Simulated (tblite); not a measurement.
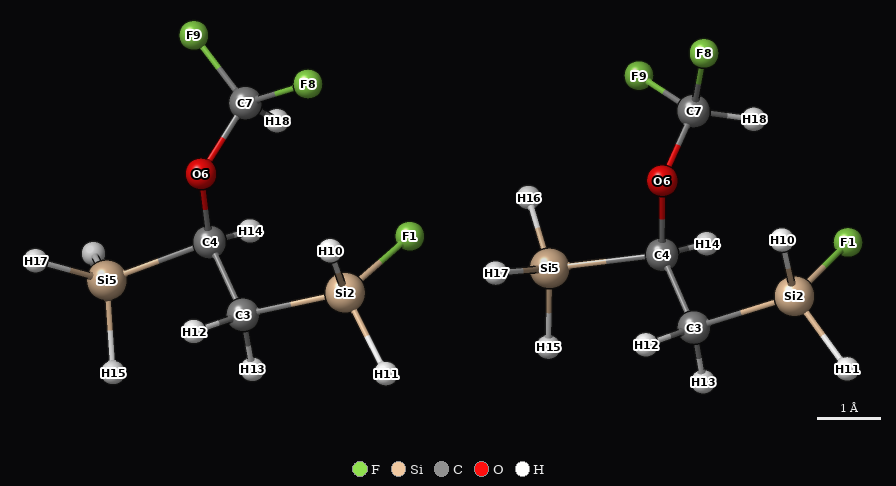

Two geometries of C$_{3}$H$_{9}$F$_{3}$OSi$_{2}$, drawn at one scale. One is the start of a relaxation, the other its converged end. A ball-and-stick model, seen at a tilt.

Computed with tblite, GFN2-xTB geometry optimisation, gas phase. 

> Which of the two is the end point?

The right one is the relaxed one. The atom that moves furthest after the best rigid fit is H16 (1.08 Å). By element the largest moves are H 1.08 Å, F 1.01 Å, O 0.24 Å, C 0.21 Å, Si 0.21 Å. Some distances before and after: C4–O6 1.385 → 1.453 Å, Si2–C3 1.840 → 1.905 Å, F1–Si2 1.677 → 1.618 Å, C4–Si5 1.866 → 1.919 Å. Among the angles between lasting bonds that change: O6–C7–H18 105.4° → 115.2°, C3–C4–Si5 104.7° → 114.4°, H10–Si2–H11 105.7° → 115.1°. Groups turn about O6–C7 by about 50°, C4–Si5 by about 30°. After 167 geometry steps the energy has fallen by 20.2 kcal/mol.

The GFN2-xTB geometry optimisation behind this (18 atoms in its input) needed 1.1 s of wall time on one thread of Arm Neoverse V2, with a peak memory of 0.18 GiB. The host was shared, so the time is rough.
